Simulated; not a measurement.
Run report: CH5FOSn, nudged elastic band

CH5FOSn, SMILES FC[O][SnH3], computed with RKS B3LYP-D4/def2-SVP.

It belongs to a series of runs on one base structure; here: band between the two ends. Figures and captions count atoms from 1; the log counts them from 0 in places.

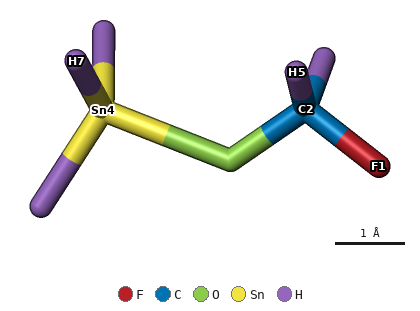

The structure as given in the input (stick view, seen at a tilt; atoms are numbered from 1 in the order of the input). Sticks mark near contacts.

The input
```yaml
crystal:
  periodic: [false, false, false]
  atoms:
    - { symbol: F, position_ang: [-1.935516, 1.846485, 0.021921] }
    - { symbol: C, position_ang: [-1.236398, 0.70236, 0.304265] }
    - { symbol: O, position_ang: [-0.127935, 0.660434, -0.503385] }
    - { symbol: Sn, position_ang: [1.31983, -0.725642, -0.355963] }
    - { symbol: H, position_ang: [-0.97564, 0.73627, 1.38608] }
    - { symbol: H, position_ang: [-1.923352, -0.154269, 0.123612] }
    - { symbol: H, position_ang: [1.926424, -0.658357, 1.251438] }
    - { symbol: H, position_ang: [0.607067, -2.250338, -0.706679] }
    - { symbol: H, position_ang: [2.433921, -0.203342, -1.538289] }
basis:
  gaussian: { orbitals: def2-SVP }
hamiltonian:
  xc: b3lyp
  dispersion: d4
neb:
  order_check: false
  images: 5
  f_tol: 0.05
  max_iterations: 60
  final_atoms:
    - { symbol: F, position_ang: [-1.01961008, 0.30870672, 1.43860432] }
    - { symbol: C, position_ang: [-1.28800964, 0.67835364, 0.11375046] }
    - { symbol: O, position_ang: [-0.13628695, 0.75532085, -0.60270846] }
    - { symbol: Sn, position_ang: [1.31768409, -0.61372989, -0.24286396] }
    - { symbol: H, position_ang: [-1.99654067, -0.08657988, -0.27029053] }
    - { symbol: H, position_ang: [-1.78013472, 1.66931123, 0.14431406] }
    - { symbol: H, position_ang: [2.15455888, -0.16256748, 1.18058389] }
    - { symbol: H, position_ang: [0.55961186, -2.15073831, -0.1272018] }
    - { symbol: H, position_ang: [2.27712823, -0.44447587, -1.65118798] }
  initial_path:
    images:
      - { positions_ang: [[-1.935516, 1.846485, 0.021921], [-1.236398, 0.70236, 0.304265], [-0.127935, 0.660434, -0.503385], [1.31983, -0.725642, -0.355963], [-0.97564, 0.73627, 1.38608], [-1.923352, -0.154269, 0.123612], [1.926424, -0.658357, 1.251438], [0.607067, -2.250338, -0.706679], [2.433921, -0.203342, -1.538289]] }
      - { positions_ang: [[-1.95338177, 1.79739673, 0.12912968], [-1.23035088, 0.68380273, 0.2640218], [-0.06056773, 0.80550682, -0.35397788], [1.31380699, -0.6664634, -0.31242621], [-1.07256337, 0.50415627, 1.28987092], [-1.8110599, -0.07758818, -0.14230785], [2.1075116, -0.6166866, 1.190106], [0.49036366, -2.15179309, -0.48298025], [2.30464239, -0.32473029, -1.59843621]] }
      - { positions_ang: [[-1.97124753, 1.74830846, 0.23633837], [-1.22430375, 0.66524546, 0.22377861], [0.00679954, 0.95057964, -0.20457076], [1.30778397, -0.60728479, -0.26888942], [-1.16948673, 0.27204254, 1.19366184], [-1.6987678, -0.00090736, -0.4082277], [2.28859921, -0.5750162, 1.128774], [0.37366032, -2.05324818, -0.2592815], [2.17536378, -0.44611857, -1.65858343]] }
      - { positions_ang: [[-1.9891133, 1.6992202, 0.34354705], [-1.21825663, 0.6466882, 0.18353541], [0.07416681, 1.09565246, -0.05516364], [1.30176096, -0.54810619, -0.22535263], [-1.2664101, 0.03992881, 1.09745275], [-1.5864757, 0.07577346, -0.67414755], [2.46968681, -0.5333458, 1.067442], [0.25695698, -1.95470328, -0.03558275], [2.04608518, -0.56750686, -1.71873064]] }
      - { positions_ang: [[-1.66594556, 1.2357157, 0.70856614], [-1.24150763, 0.65724335, 0.16027376], [0.00401555, 0.98220859, -0.23767858], [1.30706867, -0.56998075, -0.23118974], [-1.50978696, -0.00224075, 0.64153833], [-1.65102871, 0.60695271, -0.40132701], [2.36464417, -0.40975303, 1.10515596], [0.35784194, -2.02004829, -0.06612244], [2.12309953, -0.52649653, -1.69621642]] }
      - { positions_ang: [[-1.34277782, 0.77221121, 1.07358523], [-1.26475864, 0.66779849, 0.13701211], [-0.0661357, 0.86876472, -0.42019352], [1.31237638, -0.59185532, -0.23702685], [-1.75316382, -0.04441031, 0.1856239], [-1.71558172, 1.13813197, -0.12850648], [2.25960153, -0.28616026, 1.14286993], [0.4587269, -2.0853933, -0.09666212], [2.20011388, -0.4854862, -1.6737022]] }
      - { positions_ang: [[-1.01961008, 0.30870672, 1.43860432], [-1.28800964, 0.67835364, 0.11375046], [-0.13628695, 0.75532085, -0.60270846], [1.31768409, -0.61372989, -0.24286396], [-1.99654067, -0.08657988, -0.27029053], [-1.78013472, 1.66931123, 0.14431406], [2.15455888, -0.16256748, 1.18058389], [0.55961186, -2.15073831, -0.1272018], [2.27712823, -0.44447587, -1.65118798]] }
```

Hardware: 2 threads of Arm Neoverse V1, 24 GiB of memory available, shared host.

Command:
```bash
dft run input.yaml --threads 2 --pin off --max-ram 3072MiB --backend cpu --events-out ev --progress --plain --runs-dir out
```

Log
```
Engine: dft, aarch64-unknown-linux-gnu
Functional definition: B3LYP
  parameter a0 = 0.2
  parameter ax = 0.72
  parameter ac = 0.81
  exchange = (1 - a0 - ax)*slater_x + ax*b88_x + a0*exact_x
  correlation = (1 - ac)*vwn_rpa_c + ac*lyp_c
1088 factors; integrals over basis functions are off by at most 3.5e-4 eV
mean field evaluation 1: about -11705.9415 eV, gradient 4.9e1 eV
mean field evaluation 2: about -11688.6112 eV, gradient 1.0e2 eV
mean field evaluation 4: about -11710.3273 eV, gradient 6.5e0 eV
mean field evaluation 8: about -11710.4174 eV, gradient 4.8e-2 eV
mean field -11710.41743278 eV, -430.3499030485 hartree, gradient 8.1e-5 eV, S^2 0.000000; 0 other end points of the search recorded, 0 dependent functions left out
the calculation of the forces begins
reference -11710.41768268 eV, -430.3499122321 hartree; 25, 25 occupied and 68, 68 virtual orbitals, 1088 factors
1088 factors; integrals over basis functions are off by at most 4.5e-4 eV
mean field evaluation 16: about -11706.3480 eV, gradient 4.8e1 eV
mean field -11710.64236463 eV, -430.3581691415 hartree, gradient 2.0e-5 eV, S^2 0.000000; 0 other end points of the search recorded, 0 dependent functions left out
[... from here on the field's lines of each further geometry are left out, up to the last ...]
NEB iter   1: max|band force component| = 7.090e1 eV/Å  barrier→ = 24.3066 eV  barrier← = 24.5442 eV  Δτ_max = 0.2000 Å  (175 SCF iters)
NEB iter   2: max|band force component| = 2.924e1 eV/Å  barrier→ = 12.0462 eV  barrier← = 12.2838 eV  Δτ_max = 0.2000 Å  (148 SCF iters)
NEB iter   3: max|band force component| = 1.580e1 eV/Å  barrier→ = 4.7359 eV  barrier← = 4.9735 eV  Δτ_max = 0.1956 Å  (146 SCF iters)
NEB iter   4: max|band force component| = 7.996e0 eV/Å  barrier→ = 1.5793 eV  barrier← = 1.8169 eV  Δτ_max = 0.1930 Å  (148 SCF iters)
NEB iter   5: max|band force component| = 2.938e0 eV/Å  barrier→ = 0.1921 eV  barrier← = 0.4297 eV  Δτ_max = 0.1012 Å  (149 SCF iters)
NEB iter   6: max|band force component| = 1.932e0 eV/Å  barrier→ = 0.0298 eV  barrier← = 0.2674 eV  Δτ_max = 0.1477 Å  (144 SCF iters)
NEB iter   7: max|band force component| = 1.333e0 eV/Å  barrier→ = 0.0270 eV  barrier← = 0.2646 eV  Δτ_max = 0.1991 Å  (141 SCF iters)
NEB iter   8: max|band force component| = 5.228e-1 eV/Å  barrier→ = 0.0106 eV  barrier← = 0.2482 eV  Δτ_max = 0.1967 Å  (140 SCF iters)
NEB iter   9: max|band force component| = 5.262e-1 eV/Å  barrier→ = 0.0000 eV  barrier← = 0.2376 eV  Δτ_max = 0.2000 Å  (140 SCF iters)
NEB iter  10: max|band force component| = 6.108e-1 eV/Å  barrier→ = 0.0000 eV  barrier← = 0.2376 eV  Δτ_max = 0.1011 Å  (140 SCF iters)
NEB iter  11: max|band force component| = 4.811e-1 eV/Å  barrier→ = -0.0197 eV  barrier← = 0.2179 eV  CI = image 1  Δτ_max = 0.1003 Å  (142 SCF iters)
NEB iter  12: max|band force component| = 3.478e-1 eV/Å  barrier→ = -0.0151 eV  barrier← = 0.2225 eV  CI = image 1  Δτ_max = 0.0997 Å  (143 SCF iters)
NEB iter  13: max|band force component| = 1.570e-1 eV/Å  barrier→ = -0.0079 eV  barrier← = 0.2297 eV  CI = image 1  Δτ_max = 0.1987 Å  (141 SCF iters)
NEB iter  14: max|band force component| = 2.094e-1 eV/Å  barrier→ = -0.0035 eV  barrier← = 0.2341 eV  CI = image 1  Δτ_max = 0.0998 Å  (139 SCF iters)
NEB iter  15: max|band force component| = 2.896e-1 eV/Å  barrier→ = -0.0018 eV  barrier← = 0.2358 eV  CI = image 1  Δτ_max = 0.0500 Å  (140 SCF iters)
NEB iter  16: max|band force component| = 2.660e-1 eV/Å  barrier→ = -0.0010 eV  barrier← = 0.2366 eV  CI = image 1  Δτ_max = 0.0500 Å  (142 SCF iters)
NEB iter  17: max|band force component| = 1.977e-1 eV/Å  barrier→ = -0.0006 eV  barrier← = 0.2370 eV  CI = image 1  Δτ_max = 0.0500 Å  (143 SCF iters)
NEB iter  18: max|band force component| = 9.302e-2 eV/Å  barrier→ = -0.0003 eV  barrier← = 0.2373 eV  CI = image 1  Δτ_max = 0.1000 Å  (148 SCF iters)
NEB iter  19: max|band force component| = 1.014e-1 eV/Å  barrier→ = -0.0001 eV  barrier← = 0.2375 eV  CI = image 1  Δτ_max = 0.0500 Å  (144 SCF iters)
NEB iter  20: max|band force component| = 1.520e-1 eV/Å  barrier→ = -0.0001 eV  barrier← = 0.2375 eV  CI = image 1  Δτ_max = 0.0250 Å  (139 SCF iters)
NEB iter  21: max|band force component| = 1.493e-1 eV/Å  barrier→ = -0.0000 eV  barrier← = 0.2376 eV  CI = image 1  Δτ_max = 0.0250 Å  (133 SCF iters)
NEB iter  22: max|band force component| = 1.226e-1 eV/Å  barrier→ = -0.0001 eV  barrier← = 0.2375 eV  CI = image 1  Δτ_max = 0.0250 Å  (133 SCF iters)
NEB iter  23: max|band force component| = 7.258e-2 eV/Å  barrier→ = -0.0001 eV  barrier← = 0.2375 eV  CI = image 1  Δτ_max = 0.0250 Å  (133 SCF iters)
the calculation of the forces begins
reference -11710.59477423 eV, -430.3564202266 hartree; 25, 25 occupied and 68, 68 virtual orbitals, 1088 factors
1088 factors; integrals over basis functions are off by at most 3.5e-4 eV
mean field -11710.41760627 eV, -430.3499094244 hartree, gradient 1.3e-5 eV, S^2 0.000000; 1 other end points of the search recorded, 0 dependent functions left out
the calculation of the forces begins
reference -11710.41785630 eV, -430.3499186126 hartree; 25, 25 occupied and 68, 68 virtual orbitals, 1088 factors
NEB iter  24: max|band force component| = 3.009e-2 eV/Å  barrier→ = -0.0001 eV  barrier← = 0.2375 eV  CI = image 1  Δτ_max = 0.0000 Å  (260 SCF iters)
```

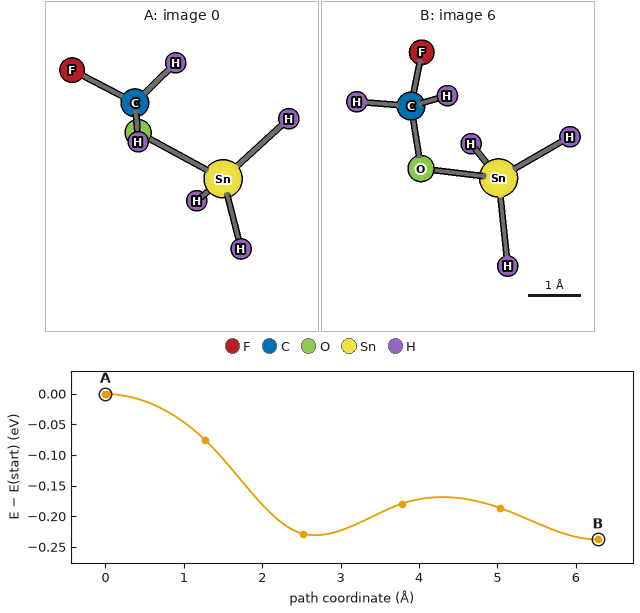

Images of the last band (counted from 0; ball-and-stick, seen at a tilt) above the energy along the path; the line is a cubic interpolation that uses the forces. No image lies above both ends; the end is 0.238 eV below the start. The path is 6.28 Å long. The band converged in 24 iterations.

```
Total energy: -11710.65824506 eV, -430.3587527368 hartree
Atom 0 at    -1.914990     1.867085     0.003194 Å, force    -0.000923     0.002996     0.004626 eV/Å
Atom 1 at    -1.236308     0.711383     0.288258 Å, force     0.009242    -0.002325     0.003274 eV/Å
Atom 2 at    -0.120572     0.655073    -0.508104 Å, force    -0.007483    -0.000073    -0.013093 eV/Å
Atom 3 at     1.319312    -0.736186    -0.339758 Å, force     0.002097    -0.001489     0.003404 eV/Å
Atom 4 at    -0.985270     0.737139     1.372564 Å, force    -0.006214    -0.001827     0.000977 eV/Å
Atom 5 at    -1.934636    -0.133712     0.097456 Å, force     0.001420     0.003185    -0.000248 eV/Å
Atom 6 at     1.908694    -0.662817     1.273802 Å, force    -0.000548     0.000430    -0.000621 eV/Å
Atom 7 at     0.605043    -2.260131    -0.690809 Å, force     0.001256    -0.000791     0.000850 eV/Å
Atom 8 at     2.447128    -0.224233    -1.513603 Å, force     0.001155    -0.000107     0.000832 eV/Å
Dipole moment:     0.415319    -0.611330     0.183003 e Å
this run last wrote the band of iteration 24 to [file]
```

The last band as extended XYZ (Å, eV, eV/Å)
```
9
Properties=species:S:1:pos:R:3:forces:R:3 image=0 energy=-11710.65787
F    -1.9355    1.8465    0.0219   -0.0019   0.0011   0.0033
C    -1.2364    0.7024    0.3043    0.0042   0.0023  -0.0019
O    -0.1279    0.6604   -0.5034   -0.0036  -0.0049   0.0004
Sn    1.3198   -0.7256   -0.3560    0.0008   0.0007  -0.0004
H    -0.9756    0.7363    1.3861   -0.0001  -0.0031  -0.0021
H    -1.9234   -0.1543    0.1236   -0.0004   0.0039  -0.0001
H     1.9264   -0.6584    1.2514   -0.0016   0.0016   0.0001
H     0.6071   -2.2503   -0.7067    0.0018  -0.0011   0.0006
H     2.4339   -0.2033   -1.5383    0.0008  -0.0004   0.0000
9
Properties=species:S:1:pos:R:3:forces:R:3 image=1 energy=-11710.65799
F    -1.9150    1.8671    0.0032   -0.0009   0.0030   0.0046
C    -1.2363    0.7114    0.2883    0.0092  -0.0023   0.0033
O    -0.1206    0.6551   -0.5081   -0.0075  -0.0001  -0.0131
Sn    1.3193   -0.7362   -0.3398    0.0021  -0.0015   0.0034
H    -0.9853    0.7371    1.3726   -0.0062  -0.0018   0.0010
H    -1.9346   -0.1337    0.0975    0.0014   0.0032  -0.0002
H     1.9087   -0.6628    1.2738   -0.0005   0.0004  -0.0006
H     0.6050   -2.2601   -0.6908    0.0013  -0.0008   0.0008
H     2.4471   -0.2242   -1.5136    0.0012  -0.0001   0.0008
9
Properties=species:S:1:pos:R:3:forces:R:3 image=2 energy=-11710.73353
F    -1.3024    2.0644    0.0731    0.0694   0.0125   0.0177
C    -1.2862    0.6917    0.2251   -0.0173   0.0022   0.0029
O    -0.4510    0.1119   -0.6834   -0.0348  -0.0662  -0.0067
Sn    1.3176   -0.7682   -0.2995   -0.0057   0.0032  -0.0181
H    -1.0027    0.4970    1.2827    0.0049  -0.0249  -0.0085
H    -2.3202    0.3345    0.0520   -0.0396   0.0449  -0.0009
H     1.6773   -0.4816    1.3570   -0.0193   0.0218  -0.0002
H     1.0141   -2.4217   -0.6369    0.0478  -0.0190   0.0102
H     2.4419   -0.0743   -1.3870   -0.0055   0.0254   0.0037
9
Properties=species:S:1:pos:R:3:forces:R:3 image=3 energy=-11710.88645
F    -0.5664    1.8390   -0.0540    0.0316  -0.0163   0.0054
C    -1.2960    0.6617    0.1247    0.0074   0.0176   0.0010
O    -0.7040   -0.3809   -0.5137   -0.0072  -0.0470   0.0052
Sn    1.2535   -0.7854   -0.1797   -0.0019   0.0121  -0.0004
H    -1.3725    0.5234    1.2250   -0.0118  -0.0031  -0.0031
H    -2.3009    0.8277   -0.3056   -0.0128   0.0198  -0.0061
H     1.5400   -0.4688    1.4847   -0.0017  -0.0030   0.0027
H     1.3288   -2.4485   -0.5795    0.0087   0.0059   0.0038
H     2.2058    0.1853   -1.2191   -0.0123   0.0140  -0.0084
9
Properties=species:S:1:pos:R:3:forces:R:3 image=4 energy=-11710.83732
F    -0.5732    1.6417    0.7951    0.0117   0.0160  -0.0143
C    -1.3121    0.6764    0.1113    0.0094  -0.0113   0.0214
O    -0.5297   -0.0153   -0.7589    0.0032  -0.0197  -0.0121
Sn    1.2793   -0.7530   -0.2216    0.0032  -0.0077   0.0037
H    -1.7753    0.0380    0.8939    0.0022   0.0169   0.0147
H    -2.1011    1.2071   -0.4535   -0.0210   0.0035  -0.0115
H     1.6223   -0.3454    1.4064   -0.0129  -0.0086   0.0058
H     1.1174   -2.4470   -0.4446    0.0064  -0.0049  -0.0155
H     2.3609   -0.0489   -1.3450   -0.0021   0.0157   0.0080
9
Properties=species:S:1:pos:R:3:forces:R:3 image=5 energy=-11710.84401
F    -0.8321    1.1201    1.3702   -0.0095  -0.0158   0.0162
C    -1.2956    0.6956    0.1275   -0.0068  -0.0103   0.0019
O    -0.2660    0.4885   -0.7367    0.0147   0.0143  -0.0009
Sn    1.3048   -0.6992   -0.2608    0.0016   0.0045   0.0021
H    -1.9004   -0.2158    0.3268   -0.0009  -0.0015  -0.0196
H    -1.9463    1.4957   -0.2732   -0.0001   0.0062   0.0013
H     1.8907   -0.3183    1.3016    0.0136   0.0118  -0.0033
H     0.7345   -2.3190   -0.3629   -0.0113   0.0040   0.0134
H     2.3989   -0.2940   -1.5095   -0.0014  -0.0132  -0.0111
9
Properties=species:S:1:pos:R:3:forces:R:3 image=6 energy=-11710.89548
F    -1.0196    0.3087    1.4386   -0.0073   0.0030  -0.0048
C    -1.2880    0.6784    0.1138    0.0023   0.0023   0.0047
O    -0.1363    0.7553   -0.6027   -0.0003  -0.0005  -0.0055
Sn    1.3177   -0.6137   -0.2429    0.0003  -0.0015   0.0037
H    -1.9965   -0.0866   -0.2703    0.0014   0.0061   0.0020
H    -1.7801    1.6693    0.1443    0.0048  -0.0119   0.0025
H     2.1546   -0.1626    1.1806   -0.0003   0.0012  -0.0027
H     0.5596   -2.1507   -0.1272    0.0008   0.0003  -0.0013
H     2.2771   -0.4445   -1.6512   -0.0018   0.0009   0.0014
```

Summary

| quantity | value |
| --- | --- |
| outcome | converged |
| highest image above the start | 0.000 eV |
| highest image above the end | 0.237 eV |
| wall time | 5 min (CPU time 9.5 min) |
| peak memory | 0.21 GiB |

Remarks

Whether the highest image is a saddle point, and of what order, was not checked.
